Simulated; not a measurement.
# KP2Rh2: a short molecular-dynamics run

A trajectory of KP2Rh2, a slab with 5 atoms that was not relaxed first: 60 steps of 1 fs under a Nosé-Hoover thermostat at 600 K.

All numbers below are computed with an electronic-structure code (DFT PBE, plane waves, PAW, scalar-relativistic, no spin polarisation).

**1. The structure to begin with**

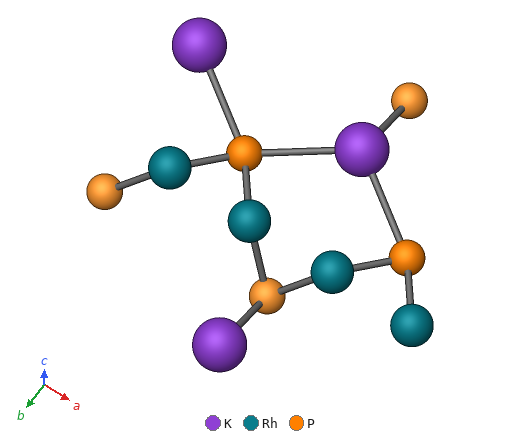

The starting structure, seen from above, slightly tilted (potassium purple, rhodium blue, phosphorus orange). Each atom of the cell is drawn once, with copies of the slab's atoms added to fill out the patch; deeper layers are paler.

Structure file:

```
K Rh P
1.0
     5.36596    0.00000    0.00000
     0.09801   -6.90574    0.00000
     0.00000    0.00000   13.17467
K Rh P
1 2 2
Direct
  0.59333 0.10155 0.15727
  0.34121 0.60430 0.15890
  0.84357 0.59537 0.15665
  0.08659 0.34832 0.11015
  0.57031 0.74104 0.02743
```

**2. Dynamics**

Input file input.yaml:

```yaml
crystal:
  lattice:
    - [5.365961, 0.0, 0.0]
    - [0.098007, -6.90574, 0.0]
    - [0.0, 0.0, 13.17467]
  atoms:
    - { symbol: K, position: [0.593332, 0.101546, 0.157267] }
    - { symbol: Rh, position: [0.341208, 0.604301, 0.158903] }
    - { symbol: Rh, position: [0.843565, 0.595371, 0.156648] }
    - { symbol: P, position: [0.086592, 0.348319, 0.110146] }
    - { symbol: P, position: [0.570309, 0.741036, 0.027434] }
kpoints:
  mp_grid: { grid: [3, 2, 1] }
magnetization:
  spin_polarized: false
scf:
  occupations: { method: gaussian, width: 0.1 }
hamiltonian:
  pseudopotentials: { kind: paw }
  xc: pbe
basis:
  ecutwfc: 420
md:
  timestep: 1.0
  n_steps: 60
  ensemble: nvt_nose_hoover
  temperature: 600.0
  initial_velocities: maxwell_boltzmann
  seed: 158245
```

Command:

```bash
dft run input.yaml --threads 2 --pin off --max-ram 2560MiB --backend cpu --events-out ev --progress --plain --runs-dir out
```

Log (excerpt; [...] marks lines left out):

```text
Warning: md: disabling space-group detection — thermal motion breaks the input geometry's symmetry, so no spatial operation reduces the k-mesh or symmetrises the density; time reversal is kept, so that k and −k are solved as one point where they differ and the mesh holds both, and exact [...]
Warning: RAYON_NUM_THREADS=2 ignored (pool sized by the plan → 2); use --threads N
[...]
Pseudopotentials: kind: paw
Pseudopotential: K, paw, valence charge 9, recommended cutoff 420 eV (normal), K.paw
Pseudopotential: Rh, paw, valence charge 17, recommended cutoff 420 eV (normal), Rh.paw
Pseudopotential: P, paw, valence charge 5, recommended cutoff 420 eV (normal), P.paw
Functional definition: PBE
[...]
Crystal: 5 atoms, lattice volume = 488.200 Å³
Basis set: ecut = 420 eV, 9531 PW (Γ), exchange–correlation on 72×96×180 points (8 copies of the dense FFT grid, shifted against one another)
Bands: 32, of which v1, the nominal top of the filled ones, is band 27 counted from 1 (26 counted from 0)
Symmetry: 1 space group operations
k-points: 4 of 6 (time reversal used)
[...]
SCF iter   1: F=—  HF=-15852.233697 eV  |F-HF|=—  |Δ(HF+E_count)|=         —  Δρ=7.93e-3  dr2=2.47e-1  ethr=1.77e-3  ⟨swp⟩=9.2  Hψ=665  notcnv=0
[...]
md step     0: t =     0.00 fs  T =   600.0 K  F+E_penalty+E_count = -15852.20928102 eV  E_kin = 0.310224 eV  conserved = -15851.89905702 eV  (15 SCF iters)
[...]
md step     3: t =     3.00 fs  T =   746.3 K  F+E_penalty+E_count = -15852.28505770 eV  E_kin = 0.385887 eV  conserved = -15851.89914788 eV  (10 SCF iters)
md step     4: t =     4.00 fs  T =   810.0 K  F+E_penalty+E_count = -15852.31802684 eV  E_kin = 0.418777 eV  conserved = -15851.89918799 eV  (10 SCF iters)
```

**3. The output, continued**

The log, continued (excerpt; [...] marks lines left out):

```text
md step     5: t =     5.00 fs  T =   879.1 K  F+E_penalty+E_count = -15852.35387506 eV  E_kin = 0.454508 eV  conserved = -15851.89923289 eV  (3 SCF iters)
[...]
md step    19: t =    19.00 fs  T =  1504.7 K  F+E_penalty+E_count = -15852.69496606 eV  E_kin = 0.778016 eV  conserved = -15851.89990928 eV  (3 SCF iters)
[...]
md step    33: t =    33.00 fs  T =   795.5 K  F+E_penalty+E_count = -15852.36680476 eV  E_kin = 0.411319 eV  conserved = -15851.89907729 eV  (4 SCF iters)
[...]
md step    47: t =    47.00 fs  T =  1617.5 K  F+E_penalty+E_count = -15852.85463324 eV  E_kin = 0.836295 eV  conserved = -15851.89988969 eV  (3 SCF iters)
[...]
md step    59: t =    59.00 fs  T =  1200.7 K  F+E_penalty+E_count = -15852.74294352 eV  E_kin = 0.620803 eV  conserved = -15851.89964534 eV  (4 SCF iters)
[...]
md step    60: t =    60.00 fs  T =  1114.1 K  F+E_penalty+E_count = -15852.70575700 eV  E_kin = 0.576037 eV  conserved = -15851.89959035 eV  (11 SCF iters)
NSCF: frozen V_eff on 4 k-points
[...]
SCF converged after 11 iterations
Free energy (F): -15852.705757 eV
[...]
E sigma→0 (E₀):  -15852.678443 eV
Entropy (-TS):   -0.054629 eV (-10.926 meV/atom)
Fermi energy:    -1.124114 eV
[...]
--- Forces (eV/Å), atoms counted from 1 ---
  atom   1  K      0.11007983    -0.19897016     0.07106792
  atom   2  Rh     1.72137846     0.09634527    -1.38452139
  atom   3  Rh    -0.60674045     1.08356335    -1.14549950
  atom   4  P     -0.59992709    -1.52680504     0.93057359
  atom   5  P     -0.62479962     0.54588408     1.52835162
[...]
--- Band table (eV) ---
[...]
--- MD trajectory: 60 steps, t = 0.0 → 60.0 fs ---
  final state: T = 1114.1 K   F+E_penalty+E_count = -15852.70575700 eV   E_kin = 0.576037 eV
  conserved energy: peak-to-peak 9.072e-4 eV (1.814e-4 eV/atom) over 60.0 fs
```

It took 1.9 min on 2 threads of Arm Neoverse V1, shared host; peak memory 0.6 GiB.

**4. What the atoms did**

One step in 5; energies are changes from step 0; msd is the mean square displacement from the start, the centre of mass held:

```tsv
time (fs)	T (K)	potential energy change (meV/atom)	conserved energy change (meV/atom)	msd P (Å²)	msd Rh (Å²)	msd K (Å²)
0.0	600	0.0	0.00	0.000	0.000	0.000
5.0	879	-28.9	-0.04	0.002	0.000	0.001
10.0	1254	-68.1	-0.09	0.010	0.001	0.002
15.0	1515	-96.3	-0.16	0.028	0.002	0.003
20.0	1467	-93.8	-0.17	0.056	0.003	0.005
25.0	1136	-62.5	-0.09	0.090	0.005	0.006
30.0	831	-33.7	-0.01	0.121	0.007	0.006
35.0	846	-37.8	-0.02	0.139	0.008	0.007
40.0	1157	-73.3	-0.08	0.143	0.011	0.007
45.0	1519	-116.1	-0.15	0.136	0.013	0.007
50.0	1675	-139.9	-0.18	0.128	0.017	0.008
55.0	1507	-131.6	-0.16	0.124	0.021	0.010
60.0	1114	-99.3	-0.11	0.128	0.025	0.011
```

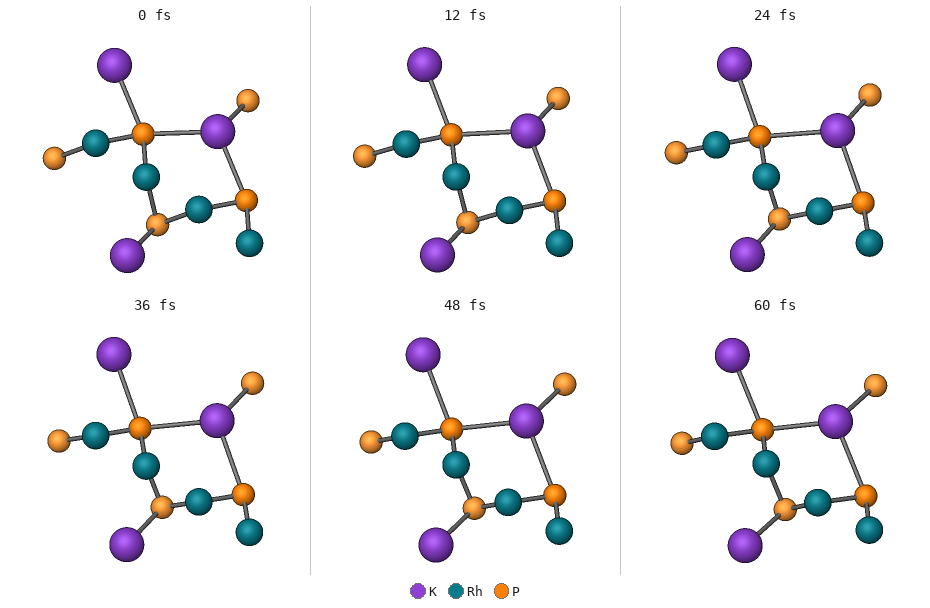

Six frames of the run, seen from above, slightly tilted. Each atom of the cell is drawn once, with copies of the slab's atoms added to fill out the patch; deeper layers are paler. Atoms are followed across the cell's faces. Sticks are the contacts of the first frame, kept unless stretched by 40 %.

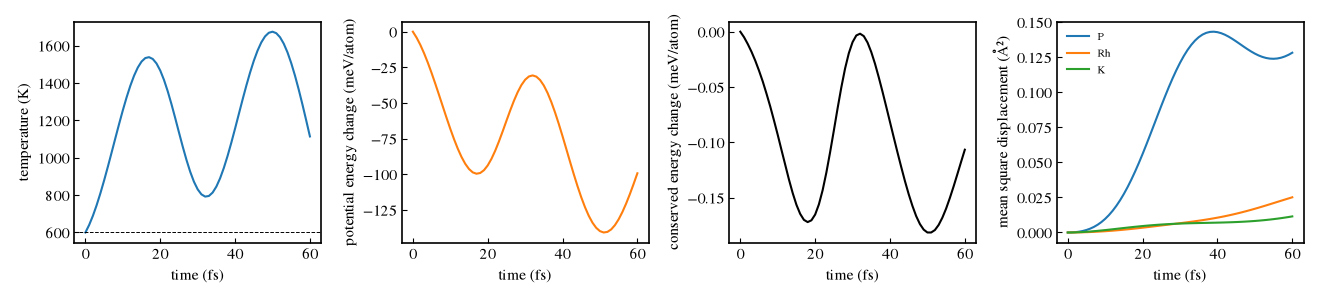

Traces against time; each panel has its own scale. The dashed line is the set temperature.

**5. Frames from the trajectory**

Extended XYZ, with forces in eV/Å:

```xyz
5
Lattice="5.366 0.000 0.000 0.098 -6.906 0.000 0.000 0.000 13.175" Properties=species:S:1:pos:R:3:forces:R:3 pbc="T T T" time_fs=8.0 T=1105 dE=-0.2621
K     3.180   -0.675    2.054    0.006   -0.581    0.298
Rh    1.881   -4.166    2.080    0.358    0.382   -1.171
Rh    4.612   -4.121    2.057   -1.325   -0.238   -0.998
P     0.466   -2.443    1.450    0.655   -1.621    0.191
P     3.123   -5.102    0.452    0.306    2.059    1.681
5
Lattice="5.366 0.000 0.000 0.098 -6.906 0.000 0.000 0.000 13.175" Properties=species:S:1:pos:R:3:forces:R:3 pbc="T T T" time_fs=15.0 T=1515 dE=-0.4816
K     3.169   -0.660    2.042    0.006   -0.690    0.292
Rh    1.875   -4.158    2.063    0.097    0.460    0.000
Rh    4.629   -4.131    2.046   -1.751   -0.933   -0.161
P     0.448   -2.503    1.452    0.984   -0.288   -0.395
P     3.119   -5.055    0.559    0.664    1.450    0.264
5
Lattice="5.366 0.000 0.000 0.098 -6.906 0.000 0.000 0.000 13.175" Properties=species:S:1:pos:R:3:forces:R:3 pbc="T T T" time_fs=22.0 T=1356 dE=-0.4175
K     3.158   -0.653    2.034    0.009   -0.726    0.244
Rh    1.869   -4.148    2.046   -0.622    0.724    1.758
Rh    4.638   -4.145    2.034   -1.830   -1.566    0.967
P     0.445   -2.566    1.448    1.181    1.320   -1.077
P     3.125   -4.987    0.667    1.261    0.248   -1.892
5
Lattice="5.366 0.000 0.000 0.098 -6.906 0.000 0.000 0.000 13.175" Properties=species:S:1:pos:R:3:forces:R:3 pbc="T T T" time_fs=30.0 T=831 dE=-0.1685
K     3.145   -0.656    2.028    0.014   -0.677    0.176
Rh    1.859   -4.133    2.038   -1.321    0.783    3.211
Rh    4.638   -4.170    2.027   -0.907   -1.347    2.155
P     0.462   -2.612    1.424    0.841    2.313   -1.503
P     3.156   -4.908    0.752    1.373   -1.072   -4.039
5
Lattice="5.366 0.000 0.000 0.098 -6.906 0.000 0.000 0.000 13.175" Properties=species:S:1:pos:R:3:forces:R:3 pbc="T T T" time_fs=38.0 T=1010 dE=-0.2832
K     3.133   -0.669    2.025    0.027   -0.566    0.128
Rh    1.842   -4.114    2.047   -0.557    0.236    2.632
Rh    4.634   -4.201    2.032    0.573   -0.090    2.676
P     0.495   -2.615    1.372    0.057    1.716   -1.203
P     3.210   -4.849    0.759   -0.099   -1.297   -4.233
5
Lattice="5.366 0.000 0.000 0.098 -6.906 0.000 0.000 0.000 13.175" Properties=species:S:1:pos:R:3:forces:R:3 pbc="T T T" time_fs=45.0 T=1519 dE=-0.5805
K     3.123   -0.688    2.024    0.049   -0.447    0.107
Rh    1.825   -4.096    2.067    0.678   -0.128    1.120
Rh    4.632   -4.228    2.049    0.889    0.804    2.035
P     0.524   -2.589    1.308   -0.435    0.472   -0.507
P     3.256   -4.819    0.699   -1.180   -0.701   -2.754
5
Lattice="5.366 0.000 0.000 0.098 -6.906 0.000 0.000 0.000 13.175" Properties=species:S:1:pos:R:3:forces:R:3 pbc="T T T" time_fs=52.0 T=1646 dE=-0.7020
K     3.114   -0.711    2.025    0.079   -0.324    0.096
Rh    1.811   -4.080    2.093    1.455   -0.106   -0.319
Rh    4.634   -4.251    2.075    0.193    1.081    0.488
P     0.547   -2.557    1.239   -0.602   -0.693    0.268
P     3.284   -4.801    0.600   -1.125    0.042   -0.533
5
Lattice="5.366 0.000 0.000 0.098 -6.906 0.000 0.000 0.000 13.175" Properties=species:S:1:pos:R:3:forces:R:3 pbc="T T T" time_fs=60.0 T=1114 dE=-0.4965
K     3.105   -0.741    2.027    0.110   -0.199    0.071
Rh    1.804   -4.062    2.118    1.721    0.096   -1.385
Rh    4.637   -4.271    2.105   -0.607    1.084   -1.145
P     0.561   -2.535    1.168   -0.600   -1.527    0.931
P     3.296   -4.779    0.482   -0.625    0.546    1.528
```

**6. Results**

| quantity | value |
| --- | --- |
| length | 60 steps of 1 fs |
| temperature, first and last step | 600 and 1114 K |
| temperature, second half | mean 1273 K, from 792 to 1675 K |
| potential energy, second half | -94 meV/atom from the start |
| largest change of the conserved energy | 0.18 meV/atom |
| mean square displacement, second half | P 0.132, Rh 0.014, K 0.008 Å² |
| bonds among non-metal atoms formed or broken | 0 |

**Reading.** Against a set 600 K the second half averages 1273 K, going from 831 to 1114 K over that half; the potential energy of that half lies 94 meV/atom under the start, and the run is not yet in equilibrium. The conserved energy strays from its start by at most 0.18 meV/atom, 0.1 % of the mean kinetic energy, which is good for a step of 1 fs. The farthest move is 0.49 Å, and the typical spacing of atoms 2.3 Å: no atom has changed site so far. A run of 60 fs with 5 atoms shows the motion but fixes no equilibrium value.
